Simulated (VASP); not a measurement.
## Run report: Pd, geometry relaxation (part 1 of 4)

The run: geometry relaxation of Pd (interface cell, 12 atoms in the cell). Method and program: Kohn-Sham DFT of a periodic cell, PBE, VASP PAW PBE potentials, recommended, no spin polarisation (VASP 6.6.1).

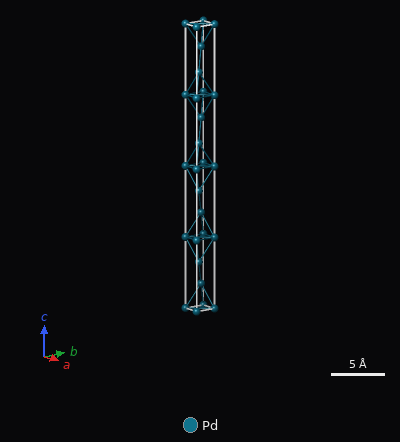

**Figure 1.** The structure as given in the input (ball-and-stick view of the cell of the calculation, seen slightly off an axis). An atom can appear more than once, as a periodic image. Near neighbours in the periodic cell (some may lie outside the picture): Pd has 12 Pd at 2.78 Å.

INCAR:
```
SYSTEM = Pd
  PREC = Accurate
  ENCUT = 520
  EDIFF = 1E-7
  ISMEAR = 1
  SIGMA = 0.1
  LREAL = .FALSE.
  LASPH = .TRUE.
  NELM = 120
  ALGO = Normal
  ISIF = 2
  LWAVE = .FALSE.
  LCHARG = .FALSE.
  GGA = PE
  IBRION = 2
  NSW = 90
  EDIFFG = -0.01
  KPAR = 4
```

KPOINTS:
```
regular mesh
0
G
  19 19 3
  0 0 0
```

POSCAR:
```
Pd
1.0
    2.7849541900      0.0000000000      0.0000000000
   -1.3924771500      2.4118411400      0.0000000000
    0.0000000000      0.0000000000     27.2868674600
Pd
12
Direct
    0.0000000000      0.0000000000      0.0000000000
    0.3333330000      0.6666670000      0.0833333300
    0.6666670000      0.3333330000      0.1666666600
    0.0000000000      0.0000000000      0.2499999900
    0.3333330000      0.6666670000      0.3333333200
    0.6666670000      0.3333330000      0.4166666500
    0.0000000000      0.0000000000      0.4999999800
    0.6666670000      0.3333330000      0.5833333100
    0.3333330000      0.6666670000      0.6666666400
    0.0000000000      0.0000000000      0.7499999700
    0.6666670000      0.3333330000      0.8333333000
    0.3333330000      0.6666670000      0.9166666300
```

Machine: 4 threads of Intel Xeon (Sapphire Rapids), 64 GiB of memory available, shared host.

Launched with:
```bash
cat potpaw_PBE.64/Pd/POTCAR > POTCAR
mpirun -np 4 vasp_std > vasp.out
```

OSZICAR:
```
N       E                     dE             d eps       ncg     rms          rms(c)
DAV:   1     0.856029594145E+03    0.85603E+03   -0.60861E+04 11520   0.164E+03
DAV:   2    -0.338585410363E+02   -0.88989E+03   -0.84864E+03 12184   0.378E+02
DAV:   3    -0.653187535342E+02   -0.31460E+02   -0.29118E+02 12528   0.718E+01
DAV:   4    -0.657605280283E+02   -0.44177E+00   -0.44000E+00 11984   0.846E+00
DAV:   5    -0.657673867366E+02   -0.68587E-02   -0.68579E-02 12288   0.106E+00    0.243E+01
DAV:   6    -0.626801093918E+02    0.30873E+01   -0.11010E+01 11720   0.158E+01    0.120E+01
DAV:   7    -0.655931003871E+02   -0.29130E+01   -0.62032E+00 13320   0.187E+01    0.174E+01
DAV:   8    -0.632436491486E+02    0.23495E+01   -0.10312E+01 14424   0.220E+01    0.895E+00
DAV:   9    -0.643878765282E+02   -0.11442E+01   -0.53926E+00 12576   0.163E+01    0.124E+01
DAV:  10    -0.628786163127E+02    0.15093E+01   -0.22797E+00 12528   0.108E+01    0.579E+00
DAV:  11    -0.627988740146E+02    0.79742E-01   -0.10971E+00 12200   0.623E+00    0.495E+00
DAV:  12    -0.625920998308E+02    0.20677E+00   -0.20236E-01 12056   0.378E+00    0.248E+00
DAV:  13    -0.625625780231E+02    0.29522E-01   -0.29003E-02 12160   0.127E+00    0.178E+00
DAV:  14    -0.625517636556E+02    0.10814E-01   -0.40091E-03 12288   0.375E-01    0.143E+00
DAV:  15    -0.625390474578E+02    0.12716E-01   -0.61101E-03 12568   0.581E-01    0.861E-01
DAV:  16    -0.625330117507E+02    0.60357E-02   -0.60546E-03 11944   0.485E-01    0.409E-01
DAV:  17    -0.625324842244E+02    0.52753E-03   -0.50816E-04 12184   0.117E-01    0.335E-01
DAV:  18    -0.625316217096E+02    0.86251E-03   -0.13389E-03 12072   0.230E-01    0.192E-01
DAV:  19    -0.625313893021E+02    0.23241E-03   -0.64412E-04 12168   0.170E-01    0.481E-02
DAV:  20    -0.625313812826E+02    0.80195E-05   -0.59327E-05 11968   0.505E-02    0.273E-02
DAV:  21    -0.625313830601E+02   -0.17774E-05   -0.79620E-06 11968   0.165E-02    0.268E-02
DAV:  22    -0.625313767684E+02    0.62916E-05   -0.15213E-05 12288   0.223E-02    0.107E-02
DAV:  23    -0.625313762739E+02    0.49455E-06   -0.11306E-06 12024   0.683E-03    0.650E-03
DAV:  24    -0.625313759286E+02    0.34531E-06   -0.78013E-07  7800   0.454E-03    0.217E-03
DAV:  25    -0.625313759191E+02    0.94678E-08   -0.10873E-07  5960   0.143E-03
   1 F= -.62531376E+02 E0= -.62529613E+02  d E =-.625314E+02
       N       E                     dE             d eps       ncg     rms          rms(c)
DAV:   1    -0.625317582971E+02   -0.38237E-03   -0.23224E-01 11520   0.155E+00    0.746E-02
DAV:   2    -0.625322812111E+02   -0.52291E-03   -0.37155E-03 11688   0.285E-01    0.200E-01
DAV:   3    -0.625323512214E+02   -0.70010E-04   -0.25770E-03 12248   0.296E-01    0.249E-01
DAV:   4    -0.625321305410E+02    0.22068E-03   -0.59836E-04 12360   0.163E-01    0.137E-01
DAV:   5    -0.625320317601E+02    0.98781E-04   -0.15530E-04 12184   0.799E-02    0.744E-02
DAV:   6    -0.625320072290E+02    0.24531E-04   -0.12784E-04 12312   0.600E-02    0.304E-02
DAV:   7    -0.625320015572E+02    0.56718E-05   -0.31993E-05 12016   0.343E-02    0.120E-02
DAV:   8    -0.625320002333E+02    0.13239E-05   -0.30567E-06 11904   0.961E-03    0.398E-03
DAV:   9    -0.625319999988E+02    0.23453E-06   -0.10684E-06 12056   0.452E-03    0.441E-03
DAV:  10    -0.625319998717E+02    0.12710E-06   -0.28259E-07  6376   0.277E-03    0.100E-03
DAV:  11    -0.625319998677E+02    0.39363E-08   -0.94922E-08  5896   0.125E-03
   2 F= -.62532000E+02 E0= -.62530237E+02  d E =-.623949E-03
       N       E                     dE             d eps       ncg     rms          rms(c)
DAV:   1    -0.625319843077E+02    0.15564E-04   -0.24349E-01 11528   0.159E+00    0.769E-02
DAV:   2    -0.625325441695E+02   -0.55986E-03   -0.39493E-03 11688   0.295E-01    0.209E-01
DAV:   3    -0.625326106415E+02   -0.66472E-04   -0.27889E-03 12240   0.307E-01    0.257E-01
DAV:   4    -0.625323746924E+02    0.23595E-03   -0.63804E-04 12352   0.168E-01    0.140E-01
DAV:   5    -0.625322708584E+02    0.10383E-03   -0.16098E-04 12184   0.814E-02    0.762E-02
DAV:   6    -0.625322466667E+02    0.24192E-04   -0.13845E-04 12336   0.629E-02    0.345E-02
DAV:   7    -0.625322390374E+02    0.76293E-05   -0.39397E-05 12040   0.380E-02    0.121E-02
DAV:   8    -0.625322376641E+02    0.13733E-05   -0.32442E-06 11880   0.985E-03    0.407E-03
DAV:   9    -0.625322374128E+02    0.25136E-06   -0.11065E-06 12056   0.458E-03    0.450E-03
DAV:  10    -0.625322372749E+02    0.13792E-06   -0.30177E-07  6632   0.282E-03    0.104E-03
DAV:  11    -0.625322372694E+02    0.54570E-08   -0.97942E-08  5856   0.127E-03
   3 F= -.62532237E+02 E0= -.62530475E+02  d E =-.861350E-03
       N       E                     dE             d eps       ncg     rms          rms(c)
DAV:   1    -0.625323271886E+02   -0.89914E-04   -0.85877E-02 11536   0.950E-01    0.425E-02
DAV:   2    -0.625325315000E+02   -0.20431E-03   -0.12832E-03 11848   0.173E-01    0.131E-01
DAV:   3    -0.625325218615E+02    0.96384E-05   -0.82738E-04 12280   0.178E-01    0.137E-01
DAV:   4    -0.625324583416E+02    0.63520E-04   -0.17039E-04 12104   0.712E-02    0.794E-02
DAV:   5    -0.625324327984E+02    0.25543E-04   -0.55377E-05 12144   0.488E-02    0.541E-02
DAV:   6    -0.625324179870E+02    0.14811E-04   -0.50362E-05 12816   0.391E-02    0.148E-02
DAV:   7    -0.625324167980E+02    0.11890E-05   -0.83893E-06 12120   0.170E-02    0.775E-03
DAV:   8    -0.625324164978E+02    0.30017E-06   -0.81388E-07 11608   0.539E-03    0.325E-03
DAV:   9    -0.625324163451E+02    0.15269E-06   -0.46816E-07  6792   0.341E-03    0.320E-03
DAV:  10    -0.625324162897E+02    0.55348E-07   -0.19011E-07  5808   0.206E-03
   4 F= -.62532416E+02 E0= -.62530660E+02  d E =-.179020E-03
       N       E                     dE             d eps       ncg     rms          rms(c)
DAV:   1    -0.625324044449E+02    0.11900E-04   -0.11541E-01 11520   0.110E+00    0.493E-02
DAV:   2    -0.625326769226E+02   -0.27248E-03   -0.17162E-03 11848   0.200E-01    0.150E-01
DAV:   3    -0.625326681289E+02    0.87936E-05   -0.11142E-03 12272   0.206E-01    0.160E-01
DAV:   4    -0.625325819456E+02    0.86183E-04   -0.23455E-04 12104   0.835E-02    0.930E-02
DAV:   5    -0.625325467333E+02    0.35212E-04   -0.75154E-05 12136   0.570E-02    0.632E-02
DAV:   6    -0.625325264039E+02    0.20329E-04   -0.68248E-05 12824   0.455E-02    0.167E-02
DAV:   7    -0.625325249351E+02    0.14688E-05   -0.10943E-05 12104   0.194E-02    0.910E-03
DAV:   8    -0.625325245192E+02    0.41593E-06   -0.11007E-06 11768   0.630E-03    0.379E-03
DAV:   9    -0.625325243113E+02    0.20789E-06   -0.64258E-07  8504   0.397E-03    0.369E-03
DAV:  10    -0.625325242355E+02    0.75863E-07   -0.22962E-07  5904   0.227E-03
   5 F= -.62532524E+02 E0= -.62530774E+02  d E =-.286966E-03
```

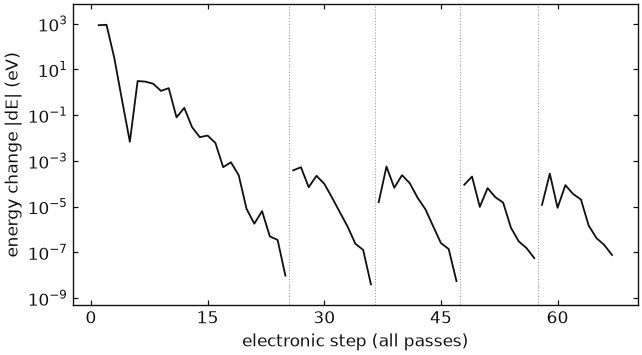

**Figure 2.** Convergence of the self-consistent field: energy change |dE| against the electronic step. Each stretch between dotted lines is the SCF of one geometry step of a relaxation. The 5 ionic steps take 10 to 25 electronic steps each. The density is held fixed in the first few steps, and dE rises again when its update begins.

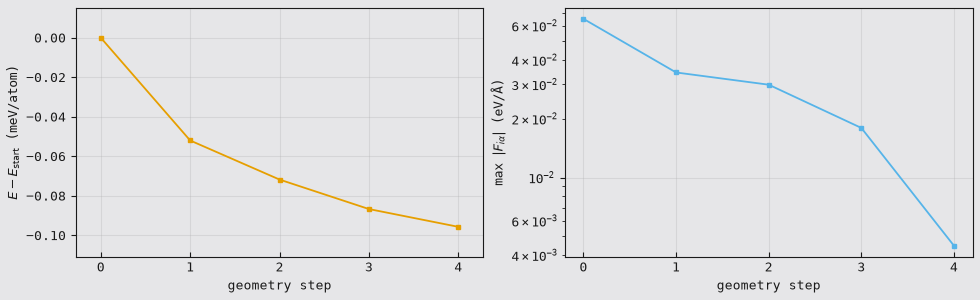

**Figure 3.** Progress of the relaxation, step by step (steps are counted from 0). The largest moves, 0.008 Å, are those of Pd2, Pd6, Pd8 and Pd12. The cell doesn't change. Among the contacts that change: Pd1–Pd12 2.785 → 2.792 Å. Over 4 geometry steps the energy falls by 0.1 meV per atom. The largest force component goes from 0.065 to 0.0045 eV/Å. (Atoms are counted from 1 in the order of the input.)

Parts of OUTCAR:
```
SYSTEM = Pd
   PREC = Accurate
   ENCUT = 520
   EDIFF = 1E-7
   ISMEAR = 1
   LREAL = .FALSE.
   LASPH = .TRUE.
   NELM = 120
   ISIF = 2
   GGA = PE
   IBRION = 2
   NSW = 90
   EDIFFG = -0.01

 ion  position               nearest neighbor table
   1  0.000  0.000  0.000-   2 2.78  12 2.78   2 2.78   2 2.78  12 2.78  12 2.78
   2  0.333  0.667  0.083-   3 2.78   1 2.78   3 2.78   1 2.78   1 2.78   3 2.78
   3  0.667  0.333  0.167-   2 2.78   4 2.78   2 2.78   4 2.78   4 2.78   2 2.78
   4  0.000  0.000  0.250-   3 2.78   5 2.78   3 2.78   5 2.78   3 2.78   5 2.78
   5  0.333  0.667  0.333-   6 2.78   4 2.78   6 2.78   4 2.78   4 2.78   6 2.78
   6  0.667  0.333  0.417-   5 2.78   7 2.78   5 2.78   7 2.78   7 2.78   5 2.78
   7  0.000  0.000  0.500-   6 2.78   8 2.78   6 2.78   8 2.78   6 2.78   8 2.78
   8  0.667  0.333  0.583-   9 2.78   7 2.78   9 2.78   7 2.78   7 2.78   9 2.78
   9  0.333  0.667  0.667-   8 2.78  10 2.78   8 2.78  10 2.78  10 2.78   8 2.78
  10  0.000  0.000  0.750-   9 2.78  11 2.78   9 2.78  11 2.78   9 2.78  11 2.78
  11  0.667  0.333  0.833-  12 2.78  10 2.78  12 2.78  10 2.78  10 2.78  12 2.78
  12  0.333  0.667  0.917-  11 2.78  11 2.78   1 2.78   1 2.78   1 2.78  11 2.78

  LATTYP: Found a hexagonal cell.
 ALAT       =     2.7849541900
 C/A-ratio  =     9.7979591758

  Lattice vectors:

 A1 = (   2.7849541900,   0.0000000000,   0.0000000000)
 A2 = (  -1.3924771500,   2.4118411400,   0.0000000000)
 A3 = (   0.0000000000,   0.0000000000,  27.2868674600)

Analysis of symmetry for initial positions (statically):
=====================================================================
 Subroutine PRICEL returns:
 Original cell was already a primitive cell.

 Routine SETGRP: Setting up the symmetry group for a
 hexagonal supercell.

 Subroutine GETGRP returns: Found 24 space group operations
 (whereof 12 operations were pure point group operations)
 out of a pool of 24 trial point group operations.

The static configuration has the point symmetry D_3h.
 The point group associated with its full space group is D_6h.

Analysis of symmetry for dynamics (positions and initial velocities):
=====================================================================
 Subroutine PRICEL returns:
 Original cell was already a primitive cell.

 Routine SETGRP: Setting up the symmetry group for a
 hexagonal supercell.

 Subroutine GETGRP returns: Found 24 space group operations
 (whereof 12 operations were pure point group operations)
 out of a pool of 24 trial point group operations.

The dynamic configuration has the point symmetry D_3h.
 The point group associated with its full space group is D_6h.

 Subroutine INISYM returns: Found 24 space group operations
 (whereof 12 operations are pure point group operations),
 and found     1 'primitive' translations

----------------------------------------------------------------------------------------

                                     Primitive cell

  volume of cell :     183.2823

  direct lattice vectors                    reciprocal lattice vectors
     2.784954190  0.000000000  0.000000000     0.359072334  0.207310511  0.000000000
    -1.392477150  2.411841140  0.000000000     0.000000000  0.414621006  0.000000000
     0.000000000  0.000000000 27.286867460     0.000000000  0.000000000  0.036647666

  length of vectors
     2.784954190  2.784954272 27.286867460     0.414621018  0.414621006  0.036647666

  position of ions in fractional coordinates (direct lattice)
     0.000000000  0.000000000  0.000000000
     0.333333000  0.666667000  0.083333330
     0.666667000  0.333333000  0.166666660
     0.000000000  0.000000000  0.249999990
     0.333333000  0.666667000  0.333333320
     0.666667000  0.333333000  0.416666650
     0.000000000  0.000000000  0.499999980
     0.666667000  0.333333000  0.583333310
     0.333333000  0.666667000  0.666666640
     0.000000000  0.000000000  0.749999970
     0.666667000  0.333333000  0.833333300
     0.333333000  0.666667000  0.916666630

  ion indices of the primitive-cell ions
   primitive index   ion index
                 1           1
                 2           2
                 3           3
                 4           4
                 5           5
                 6           6
                 7           7
                 8           8
                 9           9
                10          10
                11          11
                12          12

----------------------------------------------------------------------------------------

 KPOINTS: regular mesh

Automatic generation of k-mesh.
 Grid dimensions read from file:
 generate k-points for:   19   19    3

 Generating k-lattice:

  Cartesian coordinates                     Fractional coordinates (reciprocal lattice)
     0.018898544  0.010911080  0.000000000     0.052631579  0.000000000  0.000000000
     0.000000000  0.021822158  0.000000000     0.000000000  0.052631579  0.000000000
     0.000000000  0.000000000  0.012215889     0.000000000  0.000000000  0.333333333

  Length of vectors
     0.021822159  0.021822158  0.012215889

  Shift w.r.t. Gamma in fractional coordinates (k-lattice)
     0.000000000  0.000000000  0.000000000

 Subroutine IBZKPT returns following result:
 ===========================================

 Found     80 irreducible k-points:

 Following reciprocal coordinates:
            Coordinates               Weight
  0.000000  0.000000  0.000000      1.000000
  0.052632  0.000000  0.000000      6.000000
  0.105263  0.000000  0.000000      6.000000
  0.157895  0.000000  0.000000      6.000000
  0.210526  0.000000  0.000000      6.000000
  0.263158  0.000000  0.000000      6.000000
  0.315789  0.000000  0.000000      6.000000
  0.368421  0.000000  0.000000      6.000000
  0.421053  0.000000  0.000000      6.000000
  0.473684  0.000000  0.000000      6.000000
  0.052632  0.052632  0.000000      6.000000
  0.105263  0.052632  0.000000     12.000000
  0.157895  0.052632  0.000000     12.000000
  0.210526  0.052632  0.000000     12.000000
  0.263158  0.052632  0.000000     12.000000
  0.315789  0.052632  0.000000     12.000000
  0.368421  0.052632  0.000000     12.000000
  0.421053  0.052632  0.000000     12.000000
  0.473684  0.052632  0.000000      6.000000
  0.105263  0.105263  0.000000      6.000000
  0.157895  0.105263  0.000000     12.000000
  0.210526  0.105263  0.000000     12.000000
  0.263158  0.105263  0.000000     12.000000
  0.315789  0.105263  0.000000     12.000000
 [... further k-points ...]
   k-points           NKPTS =     80   k-points in BZ     NKDIM =     80   number of bands    NBANDS=     72
   number of dos      NEDOS =    301   number of ions     NIONS =     12
   total plane-waves  NPLWV = 120960
   dimension x,y,z NGX =    24 NGY =   24 NGZ =  210
   dimension x,y,z NGXF=    48 NGYF=   48 NGZF=  420
   ions per type =              12
   NGX,Y,Z   is equivalent  to a cutoff of  14.33, 14.33, 12.79 a.u.
   NGXF,Y,Z  is equivalent  to a cutoff of  28.65, 28.65, 25.59 a.u.
 SYSTEM =  Pd
   PREC   = accura    normal or accurate (medium, high low for compatibility)
   ISTART =      0    job   : 0-new  1-cont  2-samecut
   ICHARG =      2    charge: 1-file 2-atom 10-const
   ISPIN  =      1    spin polarized calculation?
   LNONCOLLINEAR =      F non collinear calculations
   LSORBIT =      F    spin-orbit coupling
   LASPH  =      T    aspherical Exc in radial PAW
   ENCUT  =  520.0 eV  38.22 Ry    6.18 a.u.   5.18  5.18 50.74*2*pi/ulx,y,z
   NELM   =    120;   NELMIN=  2; NELMDL= -5     # of ELM steps
   EDIFF  = 0.1E-06   stopping-criterion for ELM
   LREAL  =      F    real-space projection
   EDIFFG = -.1E-01   stopping-criterion for IOM
   NSW    =     90    number of steps for IOM
   IBRION =      2    ionic relax: 0-MD 1-quasi-New 2-CG
   NFREE  =      1    steps in history (QN), initial steepest desc. (CG)
   ISIF   =      2    stress and relaxation
   ISYM   =      2    0-nonsym 1-usesym 2-fastsym
   POTIM  = 0.5000    time-step for ionic-motion
   TEBEG  =    0.0;   TEEND  =   0.0 temperature during run
   PSTRESS=    0.0 pullay stress
   NELECT =     120.0000    total number of electrons
   NUPDOWN=      -1.0000    fix difference up-down
   EMIN   =  10.00;   EMAX   =-10.00  energy-range for DOS
   EFERMI =   0.00;   METHOD = LEGACY
   ISMEAR =     1;   SIGMA  =   0.10  broadening in eV -4-tet -1-fermi 0-gaus
   EFERMI_NEDOS =   21; number of points for ismear=-14 and -15
   IALGO  =     38    algorithm
   IMIX   =      4    mixing-type and parameters
     AMIX     =   0.40;   BMIX     =  1.00
     AMIX_MAG =   1.60;   BMIX_MAG =  1.00
  volume/ion in A,a.u.               =      15.27       103.07
  Fermi-wavevector in a.u.,A,eV,Ry     =   1.421549  2.686338 27.494666  2.020801
  Thomas-Fermi vector in A             =   2.542347
   LORBIT       =      0    0 simple, 1 ext, 2 COOP (PROOUT), +10 PAW based schemes
   GGA     = PE    functional components
   LHFCALC =     F    Hartree Fock is set to
   AEXX    =    0.0000 exact exchange contribution
   IVDW    =     0    specifies the selected vdW correction
   LEPSILON=     F    determine dielectric tensor
   LRPA    =     F    only Hartree local field effects (RPA)
 conjugate gradient relaxation of ions
 non-spin polarized calculation
 Methfessel and Paxton  Order N= 1 SIGMA  =   0.10
```

Cost: the PBE relaxation behind this (12 atoms in its input) took 21 min (wall time) on 4 MPI ranks of Intel Xeon Platinum 8488C (Sapphire Rapids). The machine was shared, so the time is rough.
